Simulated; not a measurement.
## The 2H-MoSTe monolayer between two gates

Wanted: Fermi level and gate voltage of the 2H-MoSTe monolayer as it is charged.

Main program and level: unnamed code; plane-wave DFT, PBE-D3(BJ), built-in PAW.

### 1. Set-up

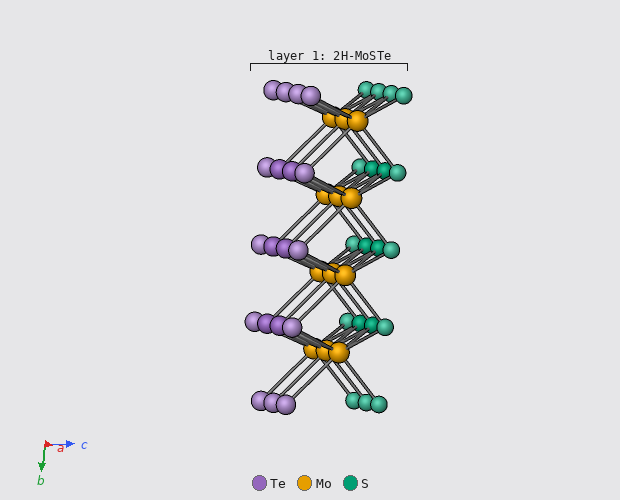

The starting structure, seen from the side, with the c axis across the page (tellurium purple, molybdenum orange, sulfur teal). 2×3×1 cells are drawn. Some periodic images of atoms are drawn too.

The cell holds 3 atoms: 1 Te, 1 Mo and 1 S. Its edges and angles: a = 3.365 Å, b = 3.365 Å, c = 37.999 Å, α = 90.0°, β = 90.0°, γ = 120.0°. Vacuum lies along c.

### 2. Relaxing the slab

The starting cell is a guess, so the in-plane lattice and the atoms are relaxed first, with the slab cut off from its images along the normal.

The input, input.yaml:

```yaml
crystal:
  lattice:
    - [3.365, 0.0, 0.0]
    - [-1.6825, 2.9141754837, 0.0]
    - [0.0, 0.0, 37.999351553]
  atoms:
    - { symbol: Te, position: [0.3333333333, 0.6666666667, 0.4539551149] }
    - { symbol: Mo, position: [0.0, 0.0, 0.5065045491] }
    - { symbol: S, position: [0.3333333333, 0.6666666667, 0.5460448851] }
  periodic: [true, true, false]
kpoints:
  mp_grid: { grid: [12, 12, 1] }
hamiltonian:
  xc: pbe
  dispersion: d3bj
scf:
  occupations: { method: fermi_dirac, width: 0.05 }
  convergence: { dr2_threshold: 1.0e-09 }
relax:
  f_tol: 0.004
  max_steps: 90
  cell: {}
output:
  write_potential: true
  write_density: true
  volumetric_format: npy
```

Started as:

```console
$ dft run input.yaml --threads 4 --pin off --max-ram 8192MiB --backend cpu --events-out ev --progress --plain --runs-dir out
```

Numbers of over 12 decimals in the logs are rounded to 6 here.

What it wrote:

```text
Warning: relax.cell: scf.convergence.dr2_threshold = 1e-9 eV is looser than the 1.64624868024e-10 eV advised for a relaxation that steers and ends on the stress (1e-10 eV for each atom of the cell: 3, times the square of relax.cell.stress_2d_tol = 0.05 N/m over 13.5 Å (the atoms' height at the walk's start and 5 Å past either face), 3.704e-2 GPa, over a crystal's default 0.05). What an SCF threshold leaves in a stress goes as its square root, and in the free energy as the threshold itself, and one threshold admits the most on a small cell: [figures from the program's tests cut] Set scf.convergence.dr2_threshold to 1.64624868024e-10 eV or tighter. [rest of the remark cut]
Engine: dft, aarch64-unknown-linux-gnu
Pseudopotentials: kind: paw
Pseudopotential: Te, paw, valence charge 16, recommended cutoff 420 eV (normal), Te.paw
Pseudopotential: Mo, paw, valence charge 14, recommended cutoff 420 eV (normal), Mo.paw
Pseudopotential: S, paw, valence charge 6, recommended cutoff 420 eV (normal), S.paw
Functional definition: PBE
  parameter kappa = 0.804
  parameter beta = 0.066725
  exchange = pbe_x(kappa = kappa, mu = beta*pi^2/3)
  correlation = pbe_c(beta = beta)
Crystal: 3 atoms, lattice volume = 372.629 Å³
Basis set: ecut = 420 eV, 7363 PW (Γ), exchange–correlation on 48×48×512 points (8 copies of the dense FFT grid, shifted against one another)
Bands: 22, of which v1, the nominal top of the filled ones, is band 18 counted from 1 (17 counted from 0)
Symmetry: 6 space group operations
Space group: P3m1 (ITA 156), of the structure as read, at distance tolerance 7.2e-5 Å
k-points: 19 of 144 (time reversal used)
Non-local potential: Te, projectors of the file, l = 0: 2, l = 1: 2, l = 2: 2, l = 3: 2
Non-local potential: Mo, projectors of the file, l = 0: 3, l = 1: 2, l = 2: 2, l = 3: 1
Non-local potential: S, projectors of the file, l = 0: 2, l = 1: 2, l = 2: 2
PAW form: soft (Blöchl's): semilocal exchange-correlation on the pseudo side does not see the compensation charge
PAW one-centre angular grid: Te, 590 points (default); XC on 64 Gauss nodes
PAW one-centre angular grid: Mo, 590 points (default); XC on 64 Gauss nodes
PAW one-centre angular grid: S, 110 points (default); XC on 64 Gauss nodes
Initial density: superposition of atomic densities (neutral atoms: chi_scale 0, normalization atom), corrected by the library's trained network
Initial wavefunctions: pseudopotential atomic-orbital guess
Functional: x = pbe(κ = 0.804, μ = 0.219515), c = pbe(β = 0.066725)
SCF iter   1: F=—  HF=-12840.552602 eV  |F-HF|=—  |Δ(HF+E_count)|=         —  Δρ=2.55e-3  dr2=4.64e-2  ethr=1.77e-3  ⟨swp⟩=15.7  Hψ=3587  notcnv=0
preconditioner: auto → Resta (q_TF=auto, 1.848 Å⁻¹)  ε∞=2.3  [insulator: Δε(μ)=0.968 eV  Ē_g=7.107 eV  σ=0.050 eV  W_gap=1.00  n_scr=22 (ndim 8)  ℏωp=8.2 eV  f_vac=0.799  D(μ)=0.00/eV (n_scr^D=0)  ε∞_Penn≈2.3  vacuum switching on, ρ_ref=3.7e-3 e/Å³]
SCF iter   2: F=—  HF=-12840.568458 eV  |F-HF|=—  |Δ(HF+E_count)|=   1.59e-2  Δρ=2.46e-3  dr2=2.08e-1  ethr=1.29e-4  ⟨swp⟩=4.6  Hψ=1107  notcnv=0
SCF iter   3: F=—  HF=-12840.554732 eV  |F-HF|=—  |Δ(HF+E_count)|=   1.37e-2  Δρ=1.05e-3  dr2=8.24e-3  ethr=1.29e-4  ⟨swp⟩=3.3  Hψ=660  notcnv=0
SCF iter   4: F=—  HF=-12840.555912 eV  |F-HF|=—  |Δ(HF+E_count)|=   1.18e-3  Δρ=2.74e-4  dr2=5.52e-4  ethr=2.29e-5  ⟨swp⟩=2.0  Hψ=553  notcnv=0
SCF iter   5: F=—  HF=-12840.556099 eV  |F-HF|=—  |Δ(HF+E_count)|=   1.87e-4  Δρ=6.84e-5  dr2=3.40e-5  ethr=1.53e-6  ⟨swp⟩=3.2  Hψ=811  notcnv=0
SCF iter   6: F=—  HF=-12840.556066 eV  |F-HF|=—  |Δ(HF+E_count)|=   3.26e-5  Δρ=4.69e-5  dr2=2.94e-5  ethr=9.44e-8  ⟨swp⟩=3.4  Hψ=806  notcnv=0
SCF iter   7: F=—  HF=-12840.556065 eV  |F-HF|=—  |Δ(HF+E_count)|=   7.79e-7  Δρ=1.25e-5  dr2=2.10e-6  ethr=8.18e-8  ⟨swp⟩=2.5  Hψ=583  notcnv=0
SCF iter   8: F=—  HF=-12840.556066 eV  |F-HF|=—  |Δ(HF+E_count)|=   1.15e-6  Δρ=4.28e-6  dr2=1.15e-7  ethr=5.82e-9  ⟨swp⟩=2.9  Hψ=692  notcnv=0
SCF iter   9: F=—  HF=-12840.556067 eV  |F-HF|=—  |Δ(HF+E_count)|=   2.14e-7  Δρ=1.18e-6  dr2=7.72e-9  ethr=3.20e-10  ⟨swp⟩=3.3  Hψ=930  notcnv=0
SCF iter  10: F=—  HF=-12840.556067 eV  |F-HF|=—  |Δ(HF+E_count)|=   8.66e-9  Δρ=4.20e-7  dr2=1.92e-9  ethr=2.14e-11  ⟨swp⟩=3.1  Hψ=898  notcnv=0
SCF iter  11: F=-12840.556067 eV  HF=-12840.556067 eV  |F-HF|=1.82e-10  |Δ(HF+E_count)|=  4.53e-10  Δρ=1.16e-7  dr2=7.42e-11  ethr=2.78e-12  ⟨swp⟩=12.6  Hψ=3272  notcnv=0
SCF 1 converged in 11 iterations: F = -12840.556067 eV  dr2 = 7.42e-11
  greatest PAW one-centre occupation: 0.998 electrons in one spin orbital (limit 2), on the Mo atom at site 1 (counted from 0), in its partial waves of l = 0
relax step   1: F+E_penalty+E_count = -12840.55606665 eV  Δ(F+E_penalty+E_count) = +0.000e0 eV  max|allowed force component| = 1.147e0 eV/Å  Δτ_max = 0.0000 Å  P = -3.345 N/m  Ω = 372.629 Å³  fix = [c, alpha, beta]  reactions: c +0.000 N/m  (11 SCF iters, accepted)
Crystal: 3 atoms, lattice volume = 367.144 Å³
Basis set: ecut = 420 eV, 7291 PW (Γ), exchange–correlation on 48×48×512 points (8 copies of the dense FFT grid, shifted against one another)
Initial density: handed on by an earlier stage of this run
Initial wavefunctions: those handed on with the density
iter 1 solved again at ethr=5.61e-4 eV; its pass at ethr=3.10e-3 eV (dr2=2.02e-1 eV) is discarded
SCF iter   1: F=—  HF=-12840.421655 eV  |F-HF|=—  |Δ(HF+E_count)|=         —  Δρ=5.74e-3  dr2=2.06e-1  ethr=5.61e-4  ⟨swp⟩=2.0  Hψ=3743  notcnv=0
preconditioner: auto → Resta (q_TF=auto, 1.853 Å⁻¹)  ε∞=2.2  [insulator: Δε(μ)=0.853 eV  Ē_g=7.613 eV  σ=0.050 eV  W_gap=1.00  n_scr=22 (ndim 8)  ℏωp=8.2 eV  f_vac=0.808  D(μ)=0.00/eV (n_scr^D=0)  ε∞_Penn≈2.2  vacuum switching on, ρ_ref=4.2e-3 e/Å³]
SCF iter   2: F=—  HF=-12840.424804 eV  |F-HF|=—  |Δ(HF+E_count)|=   3.15e-3  Δρ=4.71e-3  dr2=2.29e-1  ethr=5.61e-4  ⟨swp⟩=3.1  Hψ=721  notcnv=0
SCF iter   3: F=—  HF=-12840.392273 eV  |F-HF|=—  |Δ(HF+E_count)|=   3.25e-2  Δρ=1.95e-3  dr2=8.91e-3  ethr=5.61e-4  ⟨swp⟩=2.7  Hψ=666  notcnv=0
SCF iter   4: F=—  HF=-12840.396567 eV  |F-HF|=—  |Δ(HF+E_count)|=   4.29e-3  Δρ=1.24e-3  dr2=2.53e-2  ethr=2.47e-5  ⟨swp⟩=2.5  Hψ=976  notcnv=0
SCF iter   5: F=—  HF=-12840.394190 eV  |F-HF|=—  |Δ(HF+E_count)|=   2.38e-3  Δρ=5.46e-4  dr2=2.90e-3  ethr=2.47e-5  ⟨swp⟩=2.8  Hψ=657  notcnv=0
SCF iter   6: F=—  HF=-12840.393791 eV  |F-HF|=—  |Δ(HF+E_count)|=   3.99e-4  Δρ=1.69e-4  dr2=2.96e-4  ethr=8.06e-6  ⟨swp⟩=3.7  Hψ=813  notcnv=0
SCF iter   7: F=—  HF=-12840.393766 eV  |F-HF|=—  |Δ(HF+E_count)|=   2.46e-5  Δρ=5.42e-5  dr2=3.05e-5  ethr=8.23e-7  ⟨swp⟩=2.7  Hψ=678  notcnv=0
[...]
Crystal: 3 atoms, lattice volume = 365.479 Å³
Basis set: ecut = 420 eV, 7267 PW (Γ), exchange–correlation on 48×48×512 points (8 copies of the dense FFT grid, shifted against one another)
iter 1 solved again at ethr=3.36e-4 eV; its pass at ethr=3.10e-3 eV (dr2=1.21e-1 eV) is discarded
SCF iter   1: F=—  HF=-12840.652439 eV  |F-HF|=—  |Δ(HF+E_count)|=         —  Δρ=4.40e-3  dr2=1.22e-1  ethr=3.36e-4  ⟨swp⟩=2.2  Hψ=3549  notcnv=0
preconditioner: auto → Resta (q_TF=auto, 1.854 Å⁻¹)  ε∞=2.2  [insulator: Δε(μ)=1.216 eV  Ē_g=7.402 eV  σ=0.050 eV  W_gap=1.00  n_scr=22 (ndim 8)  ℏωp=8.2 eV  f_vac=0.799  D(μ)=0.00/eV (n_scr^D=0)  ε∞_Penn≈2.2  vacuum switching on, ρ_ref=4.0e-3 e/Å³]
SCF iter   2: F=—  HF=-12840.655879 eV  |F-HF|=—  |Δ(HF+E_count)|=   3.44e-3  Δρ=3.62e-3  dr2=1.76e-1  ethr=3.36e-4  ⟨swp⟩=3.7  Hψ=788  notcnv=0
SCF iter   3: F=—  HF=-12840.636137 eV  |F-HF|=—  |Δ(HF+E_count)|=   1.97e-2  Δρ=1.55e-3  dr2=8.93e-3  ethr=3.36e-4  ⟨swp⟩=2.9  Hψ=747  notcnv=0
SCF iter   4: F=—  HF=-12840.638398 eV  |F-HF|=—  |Δ(HF+E_count)|=   2.26e-3  Δρ=1.15e-3  dr2=2.93e-2  ethr=2.48e-5  ⟨swp⟩=3.2  Hψ=958  notcnv=0
SCF iter   5: F=—  HF=-12840.636067 eV  |F-HF|=—  |Δ(HF+E_count)|=   2.33e-3  Δρ=2.59e-4  dr2=2.30e-4  ethr=2.48e-5  ⟨swp⟩=2.5  Hψ=614  notcnv=0
SCF iter   6: F=—  HF=-12840.636047 eV  |F-HF|=—  |Δ(HF+E_count)|=   1.96e-5  Δρ=6.99e-5  dr2=2.53e-5  ethr=6.39e-7  ⟨swp⟩=4.1  Hψ=996  notcnv=0
SCF iter   7: F=—  HF=-12840.636002 eV  |F-HF|=—  |Δ(HF+E_count)|=   4.47e-5  Δρ=1.66e-5  dr2=1.58e-6  ethr=7.03e-8  ⟨swp⟩=2.7  Hψ=659  notcnv=0
SCF iter   8: F=—  HF=-12840.635995 eV  |F-HF|=—  |Δ(HF+E_count)|=   7.56e-6  Δρ=3.64e-6  dr2=7.28e-8  ethr=4.38e-9  ⟨swp⟩=3.4  Hψ=869  notcnv=0
SCF iter   9: F=—  HF=-12840.635995 eV  |F-HF|=—  |Δ(HF+E_count)|=   5.73e-8  Δρ=9.85e-7  dr2=4.39e-9  ethr=2.02e-10  ⟨swp⟩=3.6  Hψ=1018  notcnv=0
SCF iter  10: F=-12840.635995 eV  HF=-12840.635995 eV  |F-HF|=5.60e-10  |Δ(HF+E_count)|=   2.00e-9  Δρ=2.37e-7  dr2=3.00e-10  ethr=2.78e-12  ⟨swp⟩=13.1  Hψ=3465  notcnv=0
SCF 3 converged in 10 iterations: F = -12840.635995 eV  dr2 = 3.00e-10
relax step   3: F+E_penalty+E_count = -12840.63599496 eV  Δ(F+E_penalty+E_count) = -7.993e-2 eV  max|allowed force component| = 2.758e-1 eV/Å  Δτ_max = 0.0498 Å  P = -0.699 N/m  Ω = 365.479 Å³  energy of the carried Pulay correction = +1.947e-4 eV  fix = [c, alpha, beta]  reactions: c -0.000 N/m  (10 SCF iters, accepted)
[...]
relax step   4: F+E_penalty+E_count = -12840.63996615 eV  Δ(F+E_penalty+E_count) = -3.971e-3 eV  max|allowed force component| = 4.494e-2 eV/Å  Δτ_max = 0.0183 Å  P = +0.071 N/m  Ω = 364.349 Å³  energy of the carried Pulay correction = +2.258e-4 eV  fix = [c, alpha, beta]  reactions: c +0.000 N/m  (9 SCF iters, accepted)
[...]
relax step   5: F+E_penalty+E_count = -12840.64006582 eV  Δ(F+E_penalty+E_count) = -9.967e-5 eV  max|allowed force component| = 3.139e-3 eV/Å  Δτ_max = 0.0030 Å  P = +0.001 N/m  Ω = 364.280 Å³  energy of the carried Pulay correction = +2.277e-4 eV  fix = [c, alpha, beta]  reactions: c +0.000 N/m  (8 SCF iters, accepted)
Initial wavefunctions: pseudopotential atomic-orbital guess (no wavefunctions were taken with the density)
iter 1 solved again at ethr=1.54e-7 eV; its pass at ethr=3.10e-3 eV (dr2=5.55e-5 eV) is discarded
SCF iter   1: F=—  HF=-12840.639891 eV  |F-HF|=—  |Δ(HF+E_count)|=         —  Δρ=1.26e-5  dr2=8.20e-8  ethr=1.54e-7  ⟨swp⟩=6.7  Hψ=5707  notcnv=0
preconditioner: auto → Resta (q_TF=auto, 1.855 Å⁻¹)  ε∞=2.2  [insulator: Δε(μ)=1.190 eV  Ē_g=7.401 eV  σ=0.050 eV  W_gap=1.00  n_scr=22 (ndim 8)  ℏωp=8.3 eV  f_vac=0.801  D(μ)=0.00/eV (n_scr^D=0)  ε∞_Penn≈2.2  vacuum switching on, ρ_ref=4.0e-3 e/Å³]
SCF iter   2: F=—  HF=-12840.639829 eV  |F-HF|=—  |Δ(HF+E_count)|=   6.18e-5  Δρ=6.28e-6  dr2=2.21e-8  ethr=2.28e-10  ⟨swp⟩=4.6  Hψ=1235  notcnv=0
SCF iter   3: F=—  HF=-12840.639829 eV  |F-HF|=—  |Δ(HF+E_count)|=   3.75e-8  Δρ=1.90e-6  dr2=1.21e-7  ethr=6.14e-11  ⟨swp⟩=2.7  Hψ=820  notcnv=0  recentre
SCF iter   4: F=—  HF=-12840.639829 eV  |F-HF|=—  |Δ(HF+E_count)|=   8.72e-9  Δρ=1.06e-6  dr2=5.06e-9  ethr=6.14e-11  ⟨swp⟩=3.1  Hψ=681  notcnv=0
SCF iter   5: F=-12840.639829 eV  HF=-12840.639829 eV  |F-HF|=8.19e-10  |Δ(HF+E_count)|=  6.08e-10  Δρ=2.26e-7  dr2=8.36e-11  ethr=2.78e-12  ⟨swp⟩=14.8  Hψ=4093  notcnv=0
SCF 6 converged in 5 iterations: F = -12840.639829 eV  dr2 = 8.36e-11
relax step   6: F+E_penalty+E_count = -12840.63982882 eV  Δ(F+E_penalty+E_count) = +2.370e-4 eV  max|allowed force component| = 3.094e-3 eV/Å  Δτ_max = 0.0000 Å  P = +0.002 N/m  Ω = 364.280 Å³  fix = [c, alpha, beta]  reactions: c +0.000 N/m  stress off target by 1.80e-3 N/m on what of the cell is left free  SCF on the basis re-selected at this cell (its energy is not comparable with the rows above)  (5 SCF iters)
basis re-selected at this cell: Δ(F+E_penalty+E_count) = +2.370e-4 eV, ΔP = +0.001 N/m vs the last step (what re-selecting the basis moved, of the pressure what is left beyond the Pulay correction that the steps carried, after the strain that the cell walked since its last selection, with what the two solves' SCF thresholds leave and, on support functions, any second-order correction that the steps lacked; it is no m [...]
SCF converged after 5 iterations
Free energy (F): -12840.639829 eV
Harris-Foulkes:  -12840.639829 eV  (|F-HF|=8.19e-10)
Internal energy: -12840.639828 eV  (E = F + TS)
E sigma→0 (E₀):  -12840.639828 eV
Entropy (-TS):   -0.000001 eV (-0.000 meV/atom)
Fermi energy:    -4.596757 eV
--- Per-component energies (eV) ---
  E_band       = -973.806139
  E_kinetic    = 730.141084
  E_local      = -99076.206400  (includes V_loc(G=0)·N_el)
  E_nonlocal   = -138.603302
  E_hartree    = 49230.814628
  E_xc         = -405.592954
  E_vxc        = -421.564671  (∫ρ·V_xc dr)
  E_paw        = -8464.219538  (= ΣΔE_a)
  E_vpaw       = -529.201292  (= ΣTr[D̂ρ^β])
  E_aug_tail   = -0.000149  (compensation charges beyond the density's cutoff)
  E_ewald      = 45284.109410
  E_disp       = -1.082607  (pairwise vdW)
  E_smearing   = -0.000001  (= −TS)
  E_closure    = -0.000000  (closes the sum)
  Σ components = -12840.639829   (vs F -12840.639829, Δ=0.00e0)
--- Forces (eV/Å), atoms counted from 1 ---
  atom   1  Te    -0.00000000    -0.00000000     0.00045257
  atom   2  Mo     0.00000000     0.00000000     0.00264048
  atom   3  S      0.00000000    -0.00000000    -0.00309445
  max |Σ_I F_I| component: 1.40e-6 eV/Å
--- 2D stress c σ (N/m, compression-positive) ---
        0.001803      -0.000000       0.000000
        0.000000       0.001803      -0.000000
        0.000000      -0.000000       0.000000
  P = ½ c Tr σ = 0.0018 N/m
--- Band table (eV; the first three rows and the last of 19) ---
  k-point 0: bands = [... 14 lower, -7.7568, -6.0870, -6.0870, -5.1646, -2.5565, -2.5565, -1.4269, -1.4269]
  k-point 1: bands = [... 14 lower, -7.5912, -6.2419, -6.1730, -5.1852, -2.6973, -2.5021, -2.0895, -1.5690]
  k-point 2: bands = [... 14 lower, -7.6798, -6.6337, -6.3013, -5.3854, -3.2168, -2.7028, -2.5863, -1.6875]
  k-point 18: bands = [... 14 lower, -8.5817, -8.3234, -7.2638, -5.4869, -3.9741, -3.0130, -2.2512, -0.8938]
  the weakly bound empty levels are not read free of the cell's end (no_gap_told)
--- Relaxed structure (5 steps of the walk, 4 accepted, 1 SCFs on fresh bases) ---
  F+E_penalty+E_count = -12840.63982882 eV   max|allowed force component| = 3.094e-3 eV/Å   (the final SCF, on the basis selected at the relaxed cell)
  cell:  # Å, volume = 364.2803 Å³
    - [3.327089, 0, 0]
    - [-1.663545, 2.881344, 0]
    - [0, 0, 37.999351553]
  atoms:
    - { symbol: Te, position: [0.333333, 0.666667, 0.455669] }
    - { symbol: Mo, position: [0, -3.700743415524894e-17, 0.505956] }
    - { symbol: S, position: [0.333333, 0.666667, 0.544879] }
```

Run time: 26 s. Hardware: 4 threads of Arm Neoverse V1, shared host; peak memory 0.69 GiB; 99 s of CPU time.

Relaxation path:

```
step  energy less that of the first step (eV)  largest force component (eV/Å)  volume (Å³)
   1                                   0.0000                          1.1466       372.63
   2                                   0.1623                          2.9070       367.14
   3                                  -0.0799                          0.2758       365.48
   4                                  -0.0839                          0.0449       364.35
   5                                  -0.0840                          0.0031       364.28
  6*                                  -0.0838                          0.0031       364.28
```

Relaxation steps marked * repeat the geometry before them on a plane-wave basis chosen anew for their cell, so energy and pressure can jump there. Relaxation step 2 was tried and not accepted.

Forces are held to the 6 operations that the run works with; a distortion that breaks them can't arise in this run.

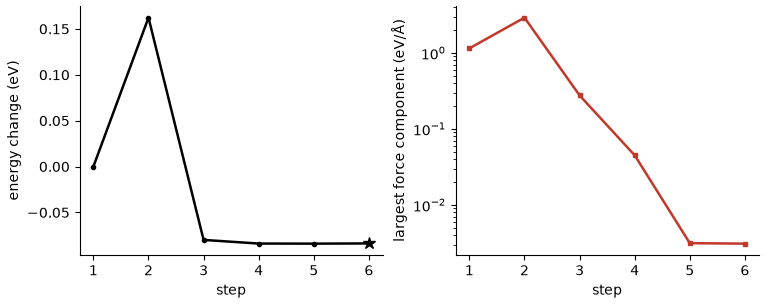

Energy and largest force along the relaxation. Stars mark steps on a basis chosen anew.

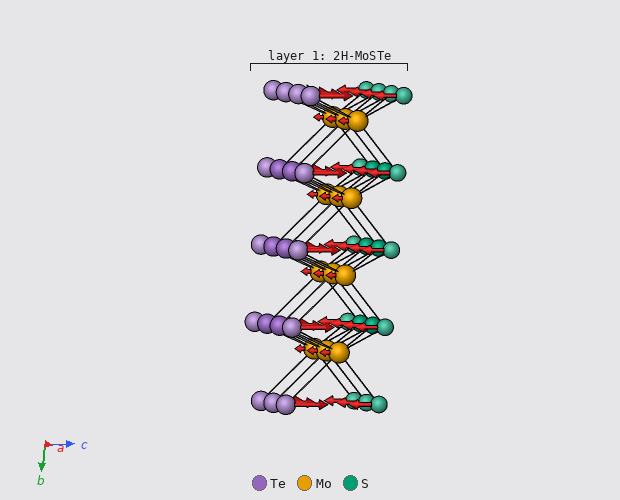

Displacements in the relaxation, exaggerated, measured against the changing cell; the longest in the cell stands for 0.07 Å. 2×3×1 cells are drawn. Some periodic images of atoms are drawn too.

```
cell as run  before  after  change
      a (Å)   3.365  3.327  -1.1 %
      b (Å)   3.365  3.327  -1.1 %
```

The atoms that moved most (Å, along periodic axes as changes of fractional coordinates times the final cell, across vacuum about the mean position):

```
atom     dx     dy      dz  length
 Te1  0.000  0.000   0.065   0.065
  S3  0.000  0.000  -0.044   0.044
 Mo2  0.000  0.000  -0.021   0.021
```

Final coordinates:

```cif
data_structure
_symmetry_space_group_name_H-M 'P 1'
_symmetry_Int_Tables_number 1
_cell_length_a 3.3271
_cell_length_b 3.3271
_cell_length_c 37.9994
_cell_angle_alpha 90.000
_cell_angle_beta 90.000
_cell_angle_gamma 120.000
_cell_volume 364.28
loop_
_atom_site_label
_atom_site_type_symbol
_atom_site_fract_x
_atom_site_fract_y
_atom_site_fract_z
_atom_site_occupancy
Te1 Te 0.33333 0.66667 0.45567 1
Mo2 Mo 0.00000 0.00000 0.50596 1
S3 S 0.33333 0.66667 0.54488 1
```

The lattice constant a goes from 3.365 to 3.327 Å.

(Part 1 of 3 ends here.)

[Logs are printed without paths, hosts, clocks, repeated set-up lines and the standing remarks that a program may print on its own settings, such as how far it seeks lower states.]

[Hosts, paths, dates, database ids (printed as entryN), source tags and the programs' standing remarks are cut or masked in the printed files.]

[Maps of the electrostatic potential energy from the program leave out the sawtooth potential of an applied field or a dipole correction, so their vacuum need not be flat; planar profiles and work functions include it.]
